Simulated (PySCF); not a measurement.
# C2H6O2Si: core binding energies at several levels of theory, part 4 of 4

PySCF 2.14.0. Atoms count from 0. The steps go on from the part before.

## Step 10: X-ray photoelectron lines: SCAN, non-relativistic

What the job is given:

```
{"job": {"kind": "xps", "x2c": false}, "charge": 0, "multiplicity": 1}
O      1.009731    -1.371857     1.320693
C      1.735931    -0.494890     0.934152
O      1.368712     0.544198     0.210459
C     -0.009841     0.666612    -0.164400
Si    -1.290641    -0.666324     0.339905
H      2.823024    -0.447409     1.143113
H     -0.357234     1.635825     0.228852
H     -0.027737     0.753803    -1.262686
H     -1.077773    -1.997554    -0.290310
H     -2.521418    -0.081008    -0.301457
H     -1.569476    -0.740553     1.799564
```

Level: delta-SCF UKS SCAN, pcX-2 on the ionised atom, pcseg-1 elsewhere, non-relativistic.

What it wrote:

```text
ground state, core basis on atom 0 (O), 135 functions
  cycle   1  E = -519.51191946  |g| = 8.55e-01
  cycle   2  E = -518.88130843  |g| = 1.97e+00
  cycle   3  E = -519.60731022  |g| = 4.14e-01
  cycle   4  E = -519.63838603  |g| = 1.45e-01
  cycle   5  E = -519.64221073  |g| = 2.35e-02
  cycle   6  E = -519.64229812  |g| = 1.24e-02
  cycle   7  E = -519.64233421  |g| = 3.77e-03
  cycle   8  E = -519.64233426  |g| = 9.99e-04
  cycle   9  E = -519.64233762  |g| = 1.84e-04
  E(ground) = -519.68204524 Eh
hole in O 1s of atom 0
  cycle   1  E = -499.04459721  |g| = 2.22e+00
  cycle   2  E = -498.22361944  |g| = 2.39e+00
  cycle   3  E = -499.56457505  |g| = 8.61e-01
  cycle   4  E = -499.69120380  |g| = 6.72e-01
  cycle   5  E = -499.86746738  |g| = 7.52e-02
  cycle   6  E = -499.86912786  |g| = 3.25e-02
  cycle   7  E = -499.86964414  |g| = 8.24e-03
  cycle   8  E = -499.86967992  |g| = 3.02e-03
  cycle   9  E = -499.86968439  |g| = 1.15e-03
  cycle  10  E = -499.86968396  |g| = 4.17e-04
  E(ion) = -499.91079068 Eh   <S^2> = 0.7649   hole on atom = 1.000   binding energy = 538.003 eV
ground state, core basis on atom 1 (C), 135 functions
  cycle   1  E = -519.62129795  |g| = 7.55e-02
  cycle   2  E = -519.61677944  |g| = 1.66e-01
  cycle   3  E = -519.62200100  |g| = 2.12e-02
  cycle   4  E = -519.62205234  |g| = 1.47e-02
  cycle   5  E = -519.62209175  |g| = 1.31e-03
  cycle   6  E = -519.62209384  |g| = 2.44e-04
  E(ground) = -519.66462158 Eh
hole in C 1s of atom 1
  cycle   1  E = -508.24014300  |g| = 1.50e+00
  cycle   2  E = -505.79859691  |g| = 2.41e+00
  cycle   3  E = -508.57242542  |g| = 5.86e-01
  cycle   4  E = -508.72536098  |g| = 3.69e-01
  cycle   5  E = -508.71632649  |g| = 3.89e-01
  cycle   6  E = -508.75986878  |g| = 2.23e-01
  cycle   7  E = -508.77968959  |g| = 1.56e-02
  cycle   8  E = -508.77980104  |g| = 7.26e-03
  cycle   9  E = -508.77983522  |g| = 2.93e-03
  cycle  10  E = -508.77984082  |g| = 1.16e-03
  cycle  11  E = -508.77984300  |g| = 6.87e-04
  cycle  12  E = -508.77984485  |g| = 2.70e-04
  E(ion) = -508.82073091 Eh   <S^2> = 0.7805   hole on atom = 1.000   binding energy = 295.077 eV
ground state, core basis on atom 2 (O), 135 functions
  cycle   1  E = -519.64352451  |g| = 6.96e-02
  cycle   2  E = -519.64081665  |g| = 1.29e-01
  cycle   3  E = -519.64381482  |g| = 2.95e-02
  cycle   4  E = -519.64396632  |g| = 1.03e-02
  cycle   5  E = -519.64398240  |g| = 1.66e-03
  cycle   6  E = -519.64398255  |g| = 4.03e-04
  E(ground) = -519.68460677 Eh
hole in O 1s of atom 2
  cycle   1  E = -498.98776757  |g| = 2.23e+00
  cycle   2  E = -497.12868181  |g| = 2.89e+00
  cycle   3  E = -499.33075867  |g| = 1.03e+00
  cycle   4  E = -499.55172564  |g| = 8.11e-01
  cycle   5  E = -499.79312627  |g| = 1.97e-01
  cycle   6  E = -499.81066379  |g| = 6.91e-02
  cycle   7  E = -499.81273054  |g| = 1.20e-02
  cycle   8  E = -499.81280068  |g| = 2.39e-03
  cycle   9  E = -499.81280430  |g| = 8.26e-04
  cycle  10  E = -499.81280619  |g| = 3.34e-04
  E(ion) = -499.85368240 Eh   <S^2> = 0.7639   hole on atom = 1.000   binding energy = 539.627 eV
ground state, core basis on atom 3 (C), 135 functions
  cycle   1  E = -519.61739579  |g| = 8.41e-02
  cycle   2  E = -519.61307752  |g| = 1.68e-01
  cycle   3  E = -519.61822463  |g| = 3.13e-02
  cycle   4  E = -519.61835772  |g| = 1.82e-02
  cycle   5  E = -519.61842056  |g| = 1.30e-03
  cycle   6  E = -519.61842268  |g| = 3.42e-04
  E(ground) = -519.66038877 Eh
hole in C 1s of atom 3
  cycle   1  E = -508.31701959  |g| = 1.50e+00
  cycle   2  E = -505.97389090  |g| = 2.54e+00
  cycle   3  E = -508.33259761  |g| = 1.14e+00
  cycle   4  E = -508.77460694  |g| = 5.41e-01
  cycle   5  E = -508.87177731  |g| = 1.70e-01
  cycle   6  E = -508.88224251  |g| = 6.02e-02
  cycle   7  E = -508.88372486  |g| = 2.21e-02
  cycle   8  E = -508.88389589  |g| = 8.31e-03
  cycle   9  E = -508.88393540  |g| = 2.40e-03
  cycle  10  E = -508.88394361  |g| = 1.05e-03
  cycle  11  E = -508.88394459  |g| = 2.63e-04
  E(ion) = -508.92457751 Eh   <S^2> = 0.7736   hole on atom = 1.000   binding energy = 292.136 eV
ground state, core basis on atom 4 (Si), 146 functions
  cycle   1  E = -519.65250789  |g| = 2.54e-02
  cycle   2  E = -519.65249740  |g| = 1.84e-02
  cycle   3  E = -519.65254099  |g| = 1.10e-02
  cycle   4  E = -519.65256374  |g| = 2.98e-03
  cycle   5  E = -519.65256484  |g| = 1.28e-03
  cycle   6  E = -519.65256628  |g| = 3.99e-04
  E(ground) = -519.65436380 Eh
hole in Si 1s of atom 4
  cycle   1  E = -450.89938572  |g| = 4.32e+00
  cycle   2  E = -451.07362101  |g| = 2.08e+00
  cycle   3  E = -451.66319152  |g| = 7.14e-01
  cycle   4  E = -451.88045877  |g| = 4.01e-01
  cycle   5  E = -451.92652657  |g| = 2.25e-01
  cycle   6  E = -451.94501892  |g| = 7.58e-02
  cycle   7  E = -451.94682032  |g| = 3.03e-02
  cycle   8  E = -451.94718682  |g| = 5.23e-03
  cycle   9  E = -451.94720090  |g| = 1.95e-03
  cycle  10  E = -451.94720322  |g| = 3.74e-04
  E(ion) = -451.95595269 Eh   <S^2> = 0.7524   hole on atom = 1.000   binding energy = 1842.168 eV
hole in Si 2p of atom 4
  cycle   1  E = -515.39004524  |g| = 1.23e+00
  cycle   2  E = -515.28888036  |g| = 1.07e+00
  cycle   3  E = -515.66918093  |g| = 2.79e-01
  cycle   4  E = -515.70126852  |g| = 1.48e-01
  cycle   5  E = -515.70698550  |g| = 7.63e-02
  cycle   6  E = -515.70888333  |g| = 3.68e-02
  cycle   7  E = -515.70940538  |g| = 7.93e-03
  cycle   8  E = -515.70942968  |g| = 2.28e-03
  cycle   9  E = -515.70943285  |g| = 3.81e-04
  E(ion) = -515.72248948 Eh   <S^2> = 0.7523   hole on atom = 1.002   binding energy = 106.992 eV
  2p3/2 = 106.773 eV   2p1/2 = 107.390 eV
```

Wall time 23 s (1 thread of Arm Neoverse V2, shared host); peak memory 0.53 GiB.

The holes in one table. −ε is the ground-state orbital energy:

```csv
hole,stands for,environment,ΔSCF (eV; 2p as the shell's mean),−ε (eV),⟨S²⟩
O1s on O0,O0,ester carbonyl oxygen,538.00,516.5,0.765
C1s on C1,C1,ester carbonyl carbon,295.08,277.4,0.780
O1s on O2,O2,ester alkoxy oxygen,539.63,518.1,0.764
C1s on C3,C3,sp3 CH2 bonded to O and Si,292.14,275.2,0.774
Si1s on Si4,Si4,"silicon bonded to C, 3 H",1842.17,1789.1,0.752
Si2p on Si4,Si4,"silicon bonded to C, 3 H",106.98,96.1,0.752
```

With the spin-orbit splitting: Si4 2p3/2 106.77, 2p1/2 107.39 eV. The table gives each 2p level as the mean over the whole 2p shell (two parts 2p3/2, one part 2p1/2), which differs a little from the single hole in the log.

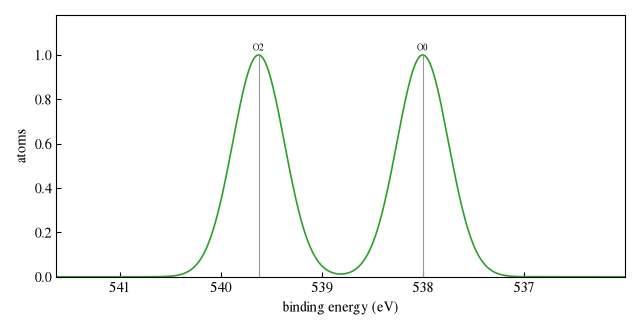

The O1s photoelectron lines, weighted by the number of atoms. Lines are broadened to a width of 0.60 eV (Gaussian).

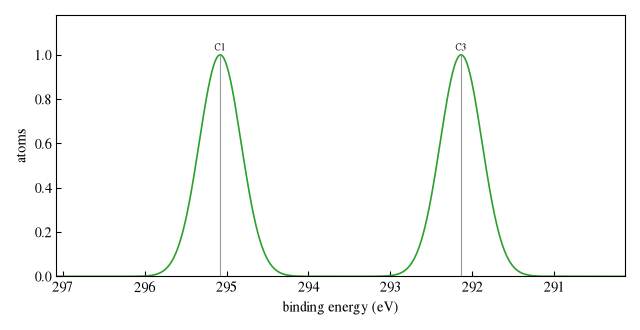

The C1s photoelectron lines, weighted by the number of atoms. Lines are broadened to a width of 0.60 eV (Gaussian).

## Step 11: Results

This closing draws on all 4 parts.

| quantity | value |
| --- | --- |
| point group | Cs |
| rotational constants (main isotopes) | 6.77, 3.30, 2.32 GHz |
| O1s binding energies, SCAN/pcX-2 | O2 540.00, O0 538.38 eV |
| C1s binding energies, SCAN/pcX-2 | C1 295.17, C3 292.24 eV |
| Si1s binding energies, SCAN/pcX-2 | Si4 1846.52 eV |
| Si2p binding energies, SCAN/pcX-2 | Si4 106.93 eV |
| O1s binding energies, B3LYP/pcX-2 | O2 539.76, O0 538.22 eV |
| C1s binding energies, B3LYP/pcX-2 | C1 295.35, C3 292.25 eV |
| Si1s binding energies, B3LYP/pcX-2 | Si4 1845.21 eV |
| Si2p binding energies, B3LYP/pcX-2 | Si4 106.94 eV |
| O1s binding energies, PBE0/pcX-2 | O2 539.32, O0 537.71 eV |
| C1s binding energies, PBE0/pcX-2 | C1 294.76, C3 291.73 eV |
| Si1s binding energies, PBE0/pcX-2 | Si4 1844.34 eV |
| Si2p binding energies, PBE0/pcX-2 | Si4 106.58 eV |
| O1s binding energies, PBE/pcX-2 | O2 539.02, O0 537.40 eV |
| C1s binding energies, PBE/pcX-2 | C1 293.97, C3 291.29 eV |
| Si1s binding energies, PBE/pcX-2 | Si4 1843.17 eV |
| Si2p binding energies, PBE/pcX-2 | Si4 106.23 eV |
| O1s binding energies, HF/pcX-2 | O2 539.31, O0 537.75 eV |
| C1s binding energies, HF/pcX-2 (standing for 1 of 2 atoms) | C3 292.14 eV |
| Si1s binding energies, HF/pcX-2 | Si4 1847.47 eV |
| Si2p binding energies, HF/pcX-2 | Si4 106.43 eV |
| O1s binding energies, SCAN/pcX-1 | O2 540.08, O0 538.48 eV |
| C1s binding energies, SCAN/pcX-1 | C1 295.23, C3 292.25 eV |
| Si1s binding energies, SCAN/pcX-1 | Si4 1846.59 eV |
| Si2p binding energies, SCAN/pcX-1 | Si4 107.09 eV |
| O1s binding energies, SCAN/def2-TZVP | O2 540.64, O0 539.02 eV |
| C1s binding energies, SCAN/def2-TZVP | C1 295.54, C3 292.65 eV |
| Si1s binding energies, SCAN/def2-TZVP | Si4 1850.37 eV |
| Si2p binding energies, SCAN/def2-TZVP | Si4 107.19 eV |
| O1s binding energies, SCAN/pcX-2, non-relativistic | O2 539.63, O0 538.00 eV |
| C1s binding energies, SCAN/pcX-2, non-relativistic | C1 295.08, C3 292.14 eV |
| Si1s binding energies, SCAN/pcX-2, non-relativistic | Si4 1842.17 eV |
| Si2p binding energies, SCAN/pcX-2, non-relativistic | Si4 106.98 eV |

**Reading.** Single values in the summary come from the first sound run of each kind (SCAN/pcX-2), which need not be the best level. The start of the PBE0/def2-SVP relaxation was shaken at random by about 0.01 Å, so part of the energy gained, and of the first lengths quoted, undoes that. The optimisation took 8 steps and gained 0.153 eV; among the close pairs (by a distance rule), Si4–H8 changed most, from 1.432 to 1.488 Å. No frequency check was run at this level, so the end point may be a saddle. At SCAN/pcX-2: O2 (ester alkoxy oxygen) binds its O1s electron 1.62 eV more tightly than O0 (ester carbonyl oxygen). At B3LYP/pcX-2: The O1s levels kept as sound span 1.54 eV, from O0 (ester carbonyl oxygen) up to O2 (ester alkoxy oxygen). At B3LYP/pcX-2: The C1s levels kept as sound span 3.10 eV, from C3 (sp3 CH2 bonded to O and Si) up to C1 (ester carbonyl carbon). At PBE0/pcX-2: The C1s levels kept as sound span 3.03 eV, from C3 (sp3 CH2 bonded to O and Si) up to C1 (ester carbonyl carbon). At HF/pcX-2: The O1s levels kept as sound span 1.56 eV, from O0 (ester carbonyl oxygen) up to O2 (ester alkoxy oxygen). At SCAN/pcX-1: The O1s levels kept as sound span 1.60 eV, from O0 (ester carbonyl oxygen) up to O2 (ester alkoxy oxygen). At SCAN/pcX-1: The C1s levels kept as sound span 2.98 eV, from C3 (sp3 CH2 bonded to O and Si) up to C1 (ester carbonyl carbon).
